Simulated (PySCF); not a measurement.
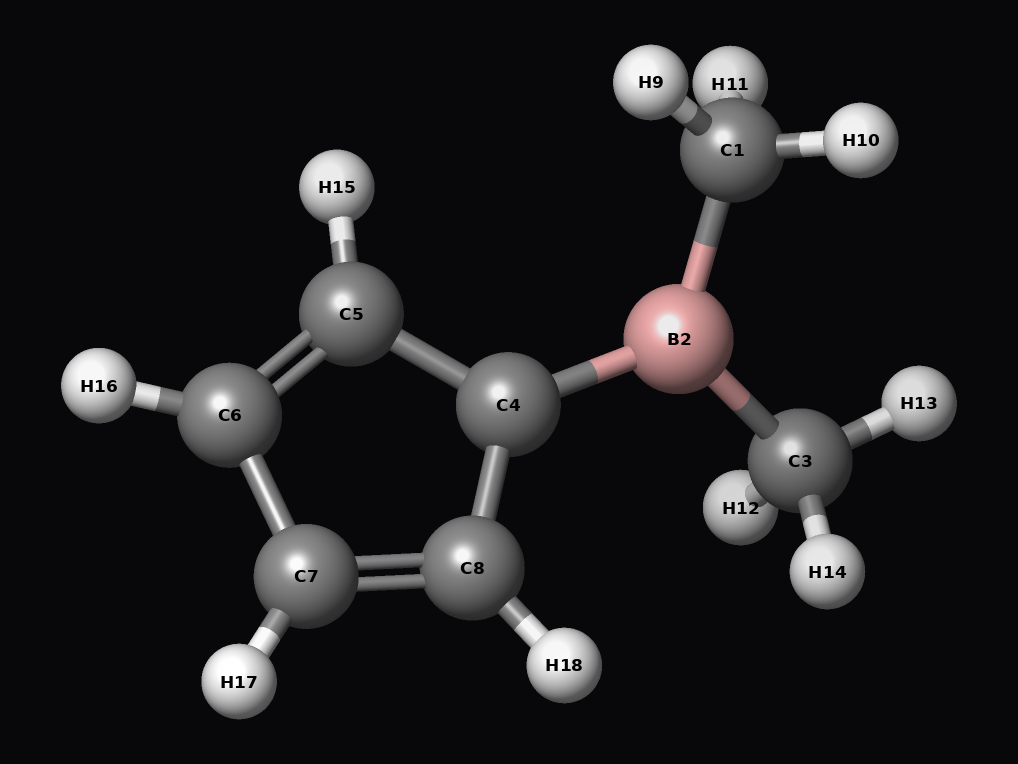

The species is neutral and a spin doublet. The computed structure is the end point of a GFN2-xTB optimisation. No frequency run is at hand to confirm it as a minimum. Computed with UKS B3LYP, pcH-1 on B C H, non-relativistic (PySCF 2.14.0). Fermi-contact and spin-dipolar terms alone, no spin-orbit part.

Question: Which nucleus has the largest dipolar (anisotropic) hyperfine coupling?

Answer: 13C at C4: principal values −44.6, −43.6, 88.2 MHz.

List the isotropic and dipolar parts for the nuclei with the largest dipolar parts, one of each equivalent set.

```csv
atom,isotope,a_iso (MHz),dipolar part (MHz)
C4,13C,39.3,"−44.6, −43.6, 88.2"
C7,13C,18.1,"−26.4, −24.8, 51.2"
C6,13C,14.4,"−23.8, −22.3, 46.1"
H17,1H,−21.8,"−13.5, −2.0, 15.5"
H16,1H,−19.8,"−12.4, −2.1, 14.4"
C8,13C,−25.4,"−13.7, 6.1, 7.6"
C5,13C,−23.0,"−10.6, 4.5, 6.1"
B2,11B,−15.2,"−5.4, −0.5, 6.0"
```

The geometry is semi-empirical. Around B such bond lengths and angles can be off by a tenth of an ångström or more and by several degrees, and values that hang on the shape move with them.

Time and hardware: the PySCF run behind this (18 atoms in its input) needed 71 s of wall time on one thread of Intel Xeon Platinum 8488C, with a peak memory of 0.97 GiB. The host was shared with other jobs, which can slow a run.
